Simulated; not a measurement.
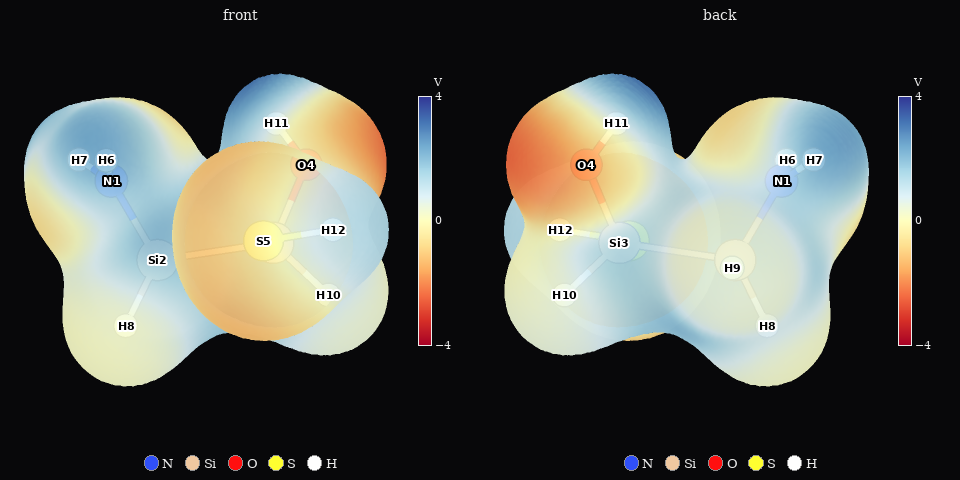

Figure 1: H$_{7}$NOSSi$_{2}$. The molecular electrostatic potential painted on the density surface at 0.004 e/bohr³, seen from the front and from behind; red is negative and blue positive.

All numbers below come from an electronic-structure code, RKS B3LYP/6-31G.

Input file:

```
crystal:
  periodic: [false, false, false]
  atoms:
    - { symbol: "N", position_ang: [-1.7661, -0.6358, 0.9153] }
    - { symbol: Si, position_ang: [-0.1255, -0.7038, 1.1236] }
    - { symbol: Si, position_ang: [1.0506, 0.193, -0.7079] }
    - { symbol: O, position_ang: [0.6154, -0.4538, -2.1268] }
    - { symbol: S, position_ang: [0.7029, 2.289, -0.8705] }
    - { symbol: H, position_ang: [-1.99245, -0.28125, -0.09113] }
    - { symbol: H, position_ang: [-2.17335, -1.55108, 0.91972] }
    - { symbol: H, position_ang: [0.1971, 0.0423, 2.3771] }
    - { symbol: H, position_ang: [0.1728, -2.1239, 1.3532] }
    - { symbol: H, position_ang: [2.5472, -0.0213, -0.539] }
    - { symbol: H, position_ang: [-0.435, -0.4888, -2.2072] }
    - { symbol: H, position_ang: [1.4654, 2.4989, -1.9325] }
basis:
  gaussian: { orbitals: "6-31G" }
hamiltonian:
  xc: b3lyp
relax:
  f_tol: 0.015
  max_steps: 40
output:
  orbitals: {}
```

Command:

```sh
dft run input.yaml --threads 1 --pin off --max-ram 2048MiB --backend cpu --events-out ev --progress --plain --runs-dir out
```

The fields are those of the relaxed geometry.

**Where is the surface potential most negative and most positive?**

The most negative region (about −2.3 V) lies over O4, the most positive (about +3.0 V) over H11. O4 is a likely acceptor of a hydrogen bond.

Timing: the B3LYP/6-31G relaxation behind this (12 atoms in its input) needed 3.7 min of wall time on one thread of Intel Xeon at 2.5 GHz (Skylake/Cascade Lake), with a peak memory of 0.18 GiB. The host was shared, so the time is rough. The program was a development build.
